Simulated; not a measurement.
**2H-MoS2 on Mg(0001): work function and capacitance**

Aim: how a film of 2H-MoS2 changes the work function of Mg(0001), and how thick it looks to a field.

Main program and level: unnamed code; plane-wave DFT, PBE-D3(BJ), built-in PAW (set soft_1); PAW set soft_1, in the first sound run; inputs show where later runs differ.

## (1) Starting point

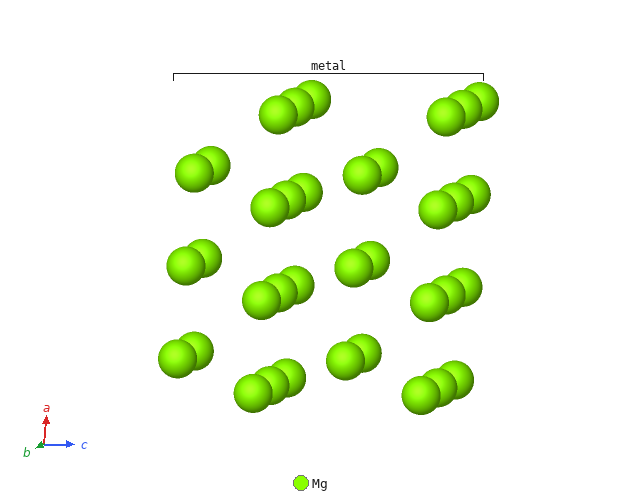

Start, viewed from the side, with the c axis across the page; magnesium green. 3×2×1 cells are drawn. Some periodic images of atoms are drawn too.

The cell holds 4 atoms: 4 Mg. Cell: a = 3.180 Å, b = 3.180 Å, c = 25.879 Å, α = 90.0°, β = 90.0°, γ = 120.0°. Vacuum lies along c.

## (2) The bare metal

The metal alone, strained to the film's lattice, gives the work function from which the change is counted. The dipole correction removes the false field that a one-sided slab makes across the periodic vacuum, so each face gets a flat vacuum level of its own.

input.yaml

```yaml
crystal:
  lattice:
    - [3.18, 0.0, 0.0]
    - [-1.59, 2.753960784, 0.0]
    - [0.0, 0.0, 25.8785200811]
  atoms:
    - { symbol: Mg, position: [0.33333333, 0.66666667, 0.3477787745] }
    - { symbol: Mg, position: [0.0, 0.0, 0.4492595915] }
    - { symbol: Mg, position: [0.33333333, 0.66666667, 0.5507404085] }
    - { symbol: Mg, position: [0.0, 0.0, 0.6522212255] }
kpoints:
  mp_grid: { grid: [12, 12, 1] }
hamiltonian:
  xc: pbe
  dispersion: d3bj
  pseudopotentials: { kind: paw, paw: { folder: soft_1 } }
scf:
  occupations: { method: fermi_dirac, width: 0.1 }
  convergence: { dr2_threshold: 1.0e-09 }
efield:
  axis: 3
  dipole_correction: true
  ramp_position: 0.97
  ramp_width: 0.06
relax:
  f_tol: 0.005
  max_steps: 90
  constraints: [{ sites: [0, 1] }]
output:
  write_potential: true
  write_density: true
  volumetric_format: npy
```

Command:

```console
$ dft run input.yaml --threads 4 --pin off --max-ram 8192MiB --backend cpu --events-out ev --progress --plain --runs-dir out
```

Numbers of over 12 decimals in the logs are rounded to 6 here.

Output:

```text
Engine: dft, x86_64-unknown-linux-gnu
Pseudopotentials: kind: paw
Pseudopotential: Mg, paw, valence charge 10, recommended cutoff 420 eV (normal), soft_1/Mg.paw
Functional definition: PBE
  parameter kappa = 0.804
  parameter beta = 0.066725
  exchange = pbe_x(kappa = kappa, mu = beta*pi^2/3)
  correlation = pbe_c(beta = beta)
Crystal: 4 atoms, lattice volume = 226.634 Å³
Basis set: ecut = 420 eV, 4431 PW (Γ), exchange–correlation on 48×48×360 points (8 copies of the dense FFT grid, shifted against one another)
Bands: 24, of which v1, the nominal top of the filled ones, is band 20 counted from 1 (19 counted from 0)
Symmetry: 6 space group operations
k-points: 19 of 144 (time reversal used)
Non-local potential: Mg, projectors of the file, l = 0: 3, l = 1: 2, l = 2: 1
PAW form: soft (Blöchl's): semilocal exchange-correlation on the pseudo side does not see the compensation charge
PAW one-centre angular grid: Mg, 110 points (default); XC on 64 Gauss nodes
Initial density: superposition of atomic densities (neutral atoms: chi_scale 0, normalization atom)
Initial wavefunctions: pseudopotential atomic-orbital guess
Functional: x = pbe(κ = 0.804, μ = 0.219515), c = pbe(β = 0.066725)
SCF iter   1: F=—  HF=-7695.679605 eV  |F-HF|=—  |Δ(HF+E_count)|=         —  Δρ=9.88e-3  dr2=1.59e0  ethr=3.10e-3  p=0.000 e·Å  D=8.81e-14 V/Å  ΔV_dip=-0.00 eV  dr2_dipole=3.66e-7  V_vac-E_F(+/−)=4.72/4.72 eV  ⟨swp⟩=8.8  Hψ=2437  notcnv=0
efield: sawtooth ramp at fractional position 0.9700 (set: `efield.ramp_position`, or a place that a band, a saddle search or an elastic batch's reference lends), width 0.0600; the density the first Hamiltonian is built on has a dipole p = 0.000 e·Å; the dipole correction subtracts the counter field D = 8.81e-14 V/Å, which shifts the + side's vacuum level by -0.00 eV against the − side's; the planar-averaged density in the ramp window peaks in size at 1.7e-6 e/Å³
preconditioner: auto → LDOS  [metal: Δε(μ)=0.030 eV  Ē_g=4.729 eV  σ=0.100 eV  W_gap=0.07  n_scr=16 (ndim 8)  ℏωp=7.0 eV  f_vac=0.529  D(μ)=2.32/eV (n_scr^D=10)  β→1.0]
SCF iter   2: F=—  HF=-7695.510701 eV  |F-HF|=—  |Δ(HF+E_count)|=   1.69e-1  Δρ=2.98e-3  dr2=2.83e-2  ethr=3.10e-3  p=0.000 e·Å  D=7.66e-6 V/Å  ΔV_dip=-0.00 eV  dr2_dipole=4.81e-7  V_vac-E_F(+/−)=3.92/3.92 eV  ⟨swp⟩=2.0  Hψ=665  notcnv=0
SCF iter   3: F=—  HF=-7695.524513 eV  |F-HF|=—  |Δ(HF+E_count)|=   1.38e-2  Δρ=6.68e-4  dr2=3.22e-3  ethr=7.08e-5  p=0.000 e·Å  D=3.54e-6 V/Å  ΔV_dip=-0.00 eV  dr2_dipole=2.32e-8  V_vac-E_F(+/−)=3.84/3.84 eV  ⟨swp⟩=2.0  Hψ=601  notcnv=0
SCF iter   4: F=—  HF=-7695.524470 eV  |F-HF|=—  |Δ(HF+E_count)|=   4.21e-5  Δρ=1.56e-4  dr2=7.90e-5  ethr=8.05e-6  p=-0.000 e·Å  D=-4.62e-7 V/Å  ΔV_dip=0.00 eV  dr2_dipole=7.91e-13  V_vac-E_F(+/−)=3.80/3.80 eV  ⟨swp⟩=2.3  Hψ=612  notcnv=0
SCF iter   5: F=—  HF=-7695.524518 eV  |F-HF|=—  |Δ(HF+E_count)|=   4.74e-5  Δρ=2.82e-5  dr2=3.43e-6  ethr=1.98e-7  p=0.000 e·Å  D=2.51e-7 V/Å  ΔV_dip=-0.00 eV  dr2_dipole=1.18e-11  V_vac-E_F(+/−)=3.80/3.80 eV  ⟨swp⟩=3.1  Hψ=896  notcnv=0
SCF iter   6: F=—  HF=-7695.524499 eV  |F-HF|=—  |Δ(HF+E_count)|=   1.92e-5  Δρ=5.89e-6  dr2=1.87e-7  ethr=8.57e-9  p=0.000 e·Å  D=9.27e-8 V/Å  ΔV_dip=-0.00 eV  dr2_dipole=4.29e-13  V_vac-E_F(+/−)=3.79/3.79 eV  ⟨swp⟩=2.6  Hψ=660  notcnv=0
SCF iter   7: F=—  HF=-7695.524499 eV  |F-HF|=—  |Δ(HF+E_count)|=   6.83e-8  Δρ=2.05e-6  dr2=7.17e-9  ethr=4.67e-10  p=0.000 e·Å  D=2.16e-8 V/Å  ΔV_dip=-0.00 eV  dr2_dipole=6.53e-14  V_vac-E_F(+/−)=3.79/3.79 eV  ⟨swp⟩=3.0  Hψ=861  notcnv=0
SCF iter   8: F=—  HF=-7695.524499 eV  |F-HF|=—  |Δ(HF+E_count)|=   7.23e-9  Δρ=5.57e-7  dr2=1.09e-9  ethr=2.50e-12  p=0.000 e·Å  D=8.01e-9 V/Å  ΔV_dip=-0.00 eV  dr2_dipole=3.14e-16  V_vac-E_F(+/−)=3.79/3.79 eV  ⟨swp⟩=8.8  Hψ=2682  notcnv=0
SCF iter   9: F=-7695.524499 eV  HF=-7695.524499 eV  |F-HF|=4.27e-11  |Δ(HF+E_count)|=   1.05e-9  Δρ=7.14e-8  dr2=1.66e-11  ethr=2.50e-12  p=0.000 e·Å  D=1.34e-9 V/Å  ΔV_dip=-0.00 eV  dr2_dipole=6.16e-18  V_vac-E_F(+/−)=3.79/3.79 eV  ⟨swp⟩=7.3  Hψ=2253  notcnv=0
SCF 1 converged in 9 iterations: F = -7695.524499 eV  dr2 = 1.66e-11
  greatest PAW one-centre occupation: 1.000 electrons in one spin orbital (limit 2), on the Mg atom at site 1 (counted from 0), in its partial waves of l = 0
relax step   1: F+E_penalty+E_count = -7695.52449869 eV  Δ(F+E_penalty+E_count) = +0.000e0 eV  max|allowed force component| = 5.787e-2 eV/Å  Δτ_max = 0.0000 Å  (9 SCF iters, accepted)
Initial density: handed on by an earlier stage of this run
Initial wavefunctions: those handed on with the density
iter 1 solved again at ethr=4.00e-5 eV; its pass at ethr=3.10e-3 eV (dr2=1.60e-2 eV) is discarded
SCF iter   1: F=—  HF=-7695.528145 eV  |F-HF|=—  |Δ(HF+E_count)|=         —  Δρ=7.19e-4  dr2=1.07e-2  ethr=4.00e-5  p=0.000 e·Å  D=4.34e-7 V/Å  ΔV_dip=-0.00 eV  dr2_dipole=5.79e-4  V_vac-E_F(+/−)=3.81/3.81 eV  ⟨swp⟩=2.1  Hψ=1895  notcnv=0
efield: sawtooth ramp at fractional position 0.9700 (set: `efield.ramp_position`, or a place that a band, a saddle search or an elastic batch's reference lends), width 0.0600; the density the first Hamiltonian is built on has a dipole p = 0.000 e·Å; the dipole correction subtracts the counter field D = 4.34e-7 V/Å, which shifts the + side's vacuum level by -0.00 eV against the − side's; the planar-averaged density in the ramp window peaks in size at 7.1e-6 e/Å³
preconditioner: auto → LDOS  [metal: Δε(μ)=0.207 eV  Ē_g=4.602 eV  σ=0.100 eV  W_gap=0.48  n_scr=16 (ndim 8)  ℏωp=7.0 eV  f_vac=0.534  D(μ)=2.13/eV (n_scr^D=10)  β→1.0]
SCF iter   2: F=—  HF=-7695.527718 eV  |F-HF|=—  |Δ(HF+E_count)|=   4.26e-4  Δρ=1.87e-4  dr2=2.50e-4  ethr=2.66e-5  p=0.000 e·Å  D=3.41e-4 V/Å  ΔV_dip=-0.01 eV  dr2_dipole=4.16e-5  V_vac-E_F(+/−)=3.79/3.80 eV  ⟨swp⟩=1.6  Hψ=469  notcnv=0
SCF iter   3: F=—  HF=-7695.527744 eV  |F-HF|=—  |Δ(HF+E_count)|=   2.54e-5  Δρ=5.42e-5  dr2=3.15e-5  ethr=6.26e-7  p=0.000 e·Å  D=4.02e-5 V/Å  ΔV_dip=-0.00 eV  dr2_dipole=4.70e-7  V_vac-E_F(+/−)=3.80/3.80 eV  ⟨swp⟩=2.0  Hψ=548  notcnv=0
SCF iter   4: F=—  HF=-7695.527765 eV  |F-HF|=—  |Δ(HF+E_count)|=   2.07e-5  Δρ=1.08e-5  dr2=5.54e-7  ethr=7.88e-8  p=-0.000 e·Å  D=-1.75e-6 V/Å  ΔV_dip=0.00 eV  dr2_dipole=6.10e-9  V_vac-E_F(+/−)=3.80/3.80 eV  ⟨swp⟩=2.0  Hψ=518  notcnv=0
SCF iter   5: F=—  HF=-7695.527741 eV  |F-HF|=—  |Δ(HF+E_count)|=   2.39e-5  Δρ=2.91e-6  dr2=5.80e-8  ethr=1.38e-9  p=-0.000 e·Å  D=-6.27e-5 V/Å  ΔV_dip=0.00 eV  dr2_dipole=4.08e-9  V_vac-E_F(+/−)=3.80/3.80 eV  ⟨swp⟩=2.4  Hψ=771  notcnv=0
SCF iter   6: F=—  HF=-7695.527741 eV  |F-HF|=—  |Δ(HF+E_count)|=   2.29e-8  Δρ=7.53e-7  dr2=1.85e-9  ethr=1.45e-10  p=-0.000 e·Å  D=-7.92e-5 V/Å  ΔV_dip=0.00 eV  dr2_dipole=1.56e-12  V_vac-E_F(+/−)=3.80/3.80 eV  ⟨swp⟩=2.1  Hψ=828  notcnv=0
SCF iter   7: F=-7695.527741 eV  HF=-7695.527741 eV  |F-HF|=5.64e-11  |Δ(HF+E_count)|=   1.59e-9  Δρ=2.38e-7  dr2=1.78e-10  ethr=2.50e-12  p=-0.000 e·Å  D=-8.40e-5 V/Å  ΔV_dip=0.00 eV  dr2_dipole=8.81e-12  V_vac-E_F(+/−)=3.80/3.80 eV  ⟨swp⟩=8.3  Hψ=2530  notcnv=0
SCF 2 converged in 7 iterations: F = -7695.527741 eV  dr2 = 1.78e-10
  greatest PAW one-centre occupation: 1.000 electrons in one spin orbital (limit 2), on the Mg atom at site 2 (counted from 0), in its partial waves of l = 0
relax step   2: F+E_penalty+E_count = -7695.52774070 eV  Δ(F+E_penalty+E_count) = -3.242e-3 eV  max|allowed force component| = 1.450e-2 eV/Å  Δτ_max = 0.0716 Å  (7 SCF iters, accepted)
SCF iter   1: F=—  HF=-7695.527892 eV  |F-HF|=—  |Δ(HF+E_count)|=         —  Δρ=1.77e-4  dr2=6.78e-4  ethr=1.54e-5  p=-0.000 e·Å  D=-8.38e-5 V/Å  ΔV_dip=0.00 eV  dr2_dipole=1.24e-4  V_vac-E_F(+/−)=3.80/3.80 eV  ⟨swp⟩=4.2  Hψ=1061  notcnv=0
efield: sawtooth ramp at fractional position 0.9700 (set: `efield.ramp_position`, or a place that a band, a saddle search or an elastic batch's reference lends), width 0.0600; the density the first Hamiltonian is built on has a dipole p = -0.000 e·Å; the dipole correction subtracts the counter field D = -8.38e-5 V/Å, which shifts the + side's vacuum level by +0.00 eV against the − side's; the planar-averaged density in the ramp window peaks in size at 8.3e-6 e/Å³
preconditioner: auto → LDOS  [metal: Δε(μ)=0.205 eV  Ē_g=4.604 eV  σ=0.100 eV  W_gap=0.47  n_scr=16 (ndim 8)  ℏωp=7.0 eV  f_vac=0.534  D(μ)=2.16/eV (n_scr^D=10)  β→1.0]
SCF iter   2: F=—  HF=-7695.527884 eV  |F-HF|=—  |Δ(HF+E_count)|=   8.07e-6  Δρ=5.12e-5  dr2=1.32e-4  ethr=1.69e-6  p=0.000 e·Å  D=2.33e-4 V/Å  ΔV_dip=-0.01 eV  dr2_dipole=7.70e-5  V_vac-E_F(+/−)=3.80/3.80 eV  ⟨swp⟩=1.6  Hψ=622  notcnv=0
SCF iter   3: F=—  HF=-7695.527882 eV  |F-HF|=—  |Δ(HF+E_count)|=   1.94e-6  Δρ=1.50e-5  dr2=6.17e-6  ethr=3.30e-7  p=-0.000 e·Å  D=-4.91e-5 V/Å  ΔV_dip=0.00 eV  dr2_dipole=3.00e-6  V_vac-E_F(+/−)=3.80/3.80 eV  ⟨swp⟩=1.4  Hψ=465  notcnv=0
SCF iter   4: F=—  HF=-7695.527899 eV  |F-HF|=—  |Δ(HF+E_count)|=   1.67e-5  Δρ=3.30e-6  dr2=2.06e-7  ethr=1.54e-8  p=-0.000 e·Å  D=-1.41e-4 V/Å  ΔV_dip=0.00 eV  dr2_dipole=5.54e-8  V_vac-E_F(+/−)=3.80/3.80 eV  ⟨swp⟩=2.0  Hψ=521  notcnv=0
SCF iter   5: F=—  HF=-7695.527875 eV  |F-HF|=—  |Δ(HF+E_count)|=   2.40e-5  Δρ=1.04e-6  dr2=7.69e-9  ethr=5.15e-10  p=-0.000 e·Å  D=-1.47e-4 V/Å  ΔV_dip=0.00 eV  dr2_dipole=1.97e-9  V_vac-E_F(+/−)=3.80/3.80 eV  ⟨swp⟩=2.1  Hψ=592  notcnv=0
SCF iter   6: F=-7695.527875 eV  HF=-7695.527875 eV  |F-HF|=8.48e-10  |Δ(HF+E_count)|=   6.76e-9  Δρ=3.07e-7  dr2=9.34e-10  ethr=2.50e-12  p=-0.000 e·Å  D=-1.50e-4 V/Å  ΔV_dip=0.00 eV  dr2_dipole=1.83e-10  V_vac-E_F(+/−)=3.80/3.80 eV  ⟨swp⟩=8.7  Hψ=2607  notcnv=0
SCF 3 converged in 6 iterations: F = -7695.527875 eV  dr2 = 9.34e-10
relax step   3: F+E_penalty+E_count = -7695.52787487 eV  Δ(F+E_penalty+E_count) = -1.342e-4 eV  max|allowed force component| = 1.617e-3 eV/Å  Δτ_max = 0.0202 Å  (6 SCF iters, accepted)
NSCF: frozen V_eff on 19 k-points
the band table was solved once a step of the walk had ended and its energy, with any forces and stress, was formed, with the checks that follow a solve (2503 applications of the Hamiltonian). They found nothing against the state; the energy, forces and stress were not computed again (output.eigenvalues in the input reference)
WARN: The output density's exchange-correlation potential varies sharply where the density is thin. Do not read a vacuum level from v_tot or v_xc, or from such a field of the output density. On a cell that repeats whose density bears no net charge and no dipole along the vacuum's axis use v_es (v_loc + v_h of the components); under efield.dipole_correction with no amplitude use v_es + v_field, which holds any externa [...]
SCF converged after 6 iterations
Free energy (F): -7695.527875 eV
Harris-Foulkes:  -7695.527875 eV  (|F-HF|=8.48e-10)
Internal energy: -7695.458477 eV  (E = F + TS)
E sigma→0 (E₀):  -7695.493176 eV
Entropy (-TS):   -0.069398 eV (-17.349 meV/atom)
Fermi energy:    0.053260 eV
Dipole field:    D = -0.000133 V/Å  (p = -0.000167 e·Å, saw-weighted, corrected)
Work function:   Φ+ = 3.8032 eV   Φ− = 3.7998 eV
Levels:          The Fermi level and band energies are counted from a zero that moves with the ramp; work functions are not
--- Per-component energies (eV) ---
  E_band       = -1652.918626
  E_kinetic    = 275.350888
  E_local      = -33301.665818  (includes V_loc(G=0)·N_el)
  E_nonlocal   = 782.316718
  E_hartree    = 15450.355986
  E_xc         = -102.527701
  E_vxc        = -132.186153  (∫ρ·V_xc dr)
  E_paw        = -1205.776505  (= ΣΔE_a)
  E_vpaw       = -177.446166  (= ΣTr[D̂ρ^β])
  E_aug_tail   = -0.000602  (compensation charges beyond the density's cutoff)
  E_efield     = 0.000000  (sawtooth field / dipole correction)
  E_vefield    = -0.000212  (∫n·V_field dr)
  E_ewald      = 10407.387117
  E_disp       = -0.898560  (pairwise vdW)
  E_smearing   = -0.069398  (= −TS)
  E_closure    = -0.000000  (closes the sum)
  Σ components = -7695.527875   (vs F -7695.527875, Δ=0.00e0)
--- Forces (eV/Å), atoms counted from 1 ---
  atom   1  Mg     0.00000000    -0.00000000     0.03075046
  atom   2  Mg     0.00000000     0.00000000    -0.03168824
  atom   3  Mg     0.00000000    -0.00000000     0.00161662
  atom   4  Mg     0.00000000     0.00000000    -0.00068111
  max |Σ_I F_I| component: 2.28e-6 eV/Å
--- Band table (eV; the first three rows and the last of 19) ---
  k-point 0: bands = [... 16 lower, -6.6002, -5.7810, -4.5147, -2.7204, -0.9628, 1.2580, 2.8612, 3.7300]
  k-point 1: bands = [... 16 lower, -6.4620, -5.6437, -4.3787, -2.5851, -0.8344, 1.3876, 2.9932, 3.8641]
  k-point 2: bands = [... 16 lower, -6.0486, -5.2331, -3.9720, -2.1813, -0.4491, 1.7714, 3.3845, 4.2631]
  k-point 18: bands = [... 16 lower, -0.2669, -0.2310, -0.2238, 0.4661, 0.4685, 0.4778, 1.6092, 2.2943]
--- Relaxed structure (3 steps of the walk, 3 accepted, 0 SCFs on fresh bases) ---
  F+E_penalty+E_count = -7695.52787487 eV   max|allowed force component| = 1.617e-3 eV/Å
  atoms:
    - { symbol: Mg, position: [0.333333, 0.666667, 0.347779] }
    - { symbol: Mg, position: [-1.8503717008154225e-17, 2.7755575615628914e-17, 0.4492595915] }
    - { symbol: Mg, position: [0.333333, 0.666667, 0.548127] }
    - { symbol: Mg, position: [-1.8503717008154225e-17, 2.7755575615628914e-17, 0.648676] }
```

Run time: 2.1 s. Hardware: 4 threads of AMD EPYC 9B45 (Zen 5), shared host; peak memory 0.53 GiB.

The steps of the relaxation:

| step | energy less that of the first step (eV) | largest force component (eV/Å) |
| --- | --- | --- |
| 1 | 0.0000 | 0.0579 |
| 2 | -0.0032 | 0.0145 |
| 3 | -0.0034 | 0.0016 |

The run keeps the 6 symmetry operations that it works with, so distortions that break them were not tested.

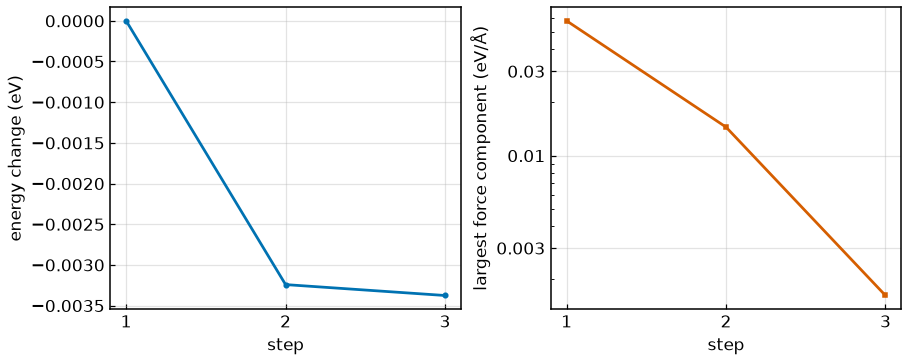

Energy and largest force along the relaxation.

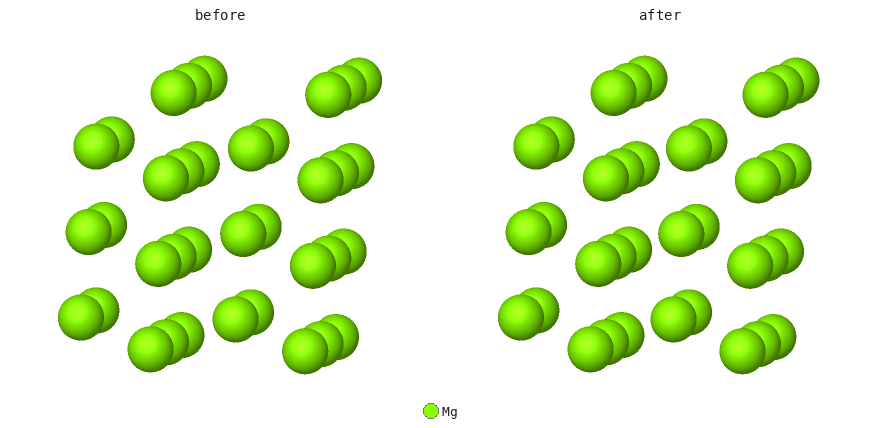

The structure before and after the relaxation, drawn at the same scale.

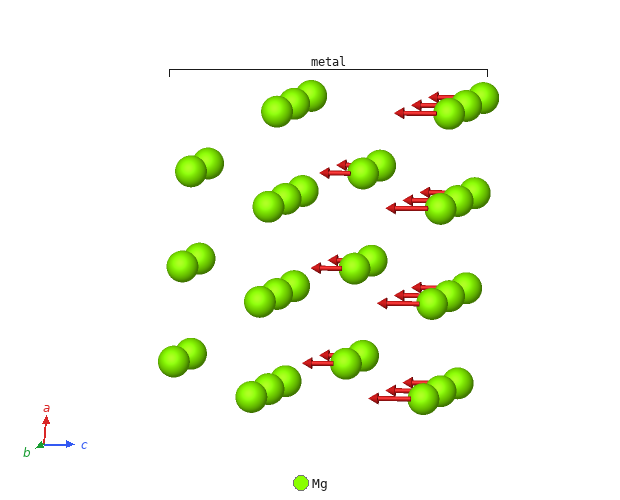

Displacements in the relaxation, exaggerated; the longest in the cell stands for 0.09 Å. 3×2×1 cells are drawn. Some periodic images of atoms are drawn too.

The atoms that moved most (Å):

| atom | dx | dy | dz | length |
| --- | --- | --- | --- | --- |
| Mg4 | 0.000 | 0.000 | -0.092 | 0.092 |
| Mg3 | 0.000 | 0.000 | -0.068 | 0.068 |

This step gave:

```
energy at zero smearing   : -7695.4932 eV
work function, upper face : 3.803 eV
dipole along the normal   : -1.67e-4 e·Å
```

Running mean over 2.626 and then 6.263 Å of the planar mean; the ramp of the sawtooth is left out. Table of electron's electrostatic potential energy less the Fermi level by z:

| z (Å) | electron's electrostatic potential energy less the Fermi level (eV) |
| --- | --- |
| 4 | 3.68 |
| 6 | 1.70 |
| 8 | -1.02 |
| 10 | -3.72 |
| 12 | -4.79 |
| 14 | -4.80 |
| 16 | -3.47 |
| 18 | -0.756 |
| 20 | 1.99 |
| 22 | 3.72 |

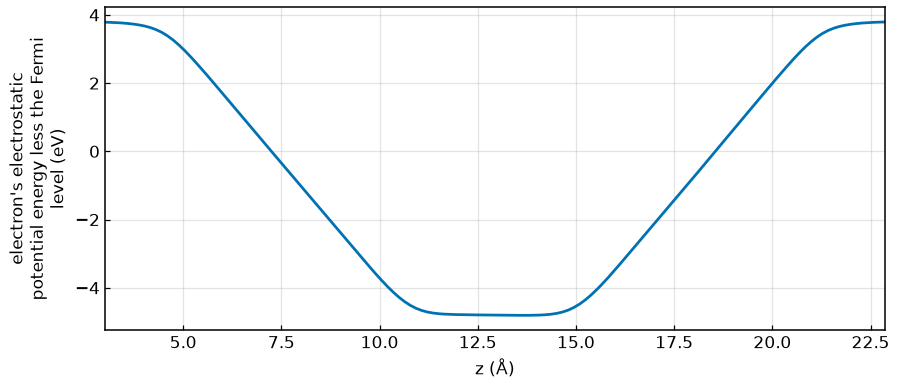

Electron's electrostatic potential energy less the Fermi level, plotted against z.

The relaxation took 3 steps and lowered the energy by 0.0034 eV; the largest force on the free atoms ends at 0.0016 eV/Å.

The work function of the upper face is 3.80 eV.

[end of part 1 of 6]

[Logs are printed without paths, hosts, clocks, repeated set-up lines and the standing remarks that a program may print on its own settings, such as how far it seeks lower states.]

[Hosts, paths, dates, database ids (printed as entryN), source tags and the programs' standing remarks are cut or masked in the printed files.]

[Maps of the electrostatic potential energy from the program leave out the sawtooth potential of an applied field or a dipole correction, so their vacuum need not be flat; planar profiles and work functions include it.]
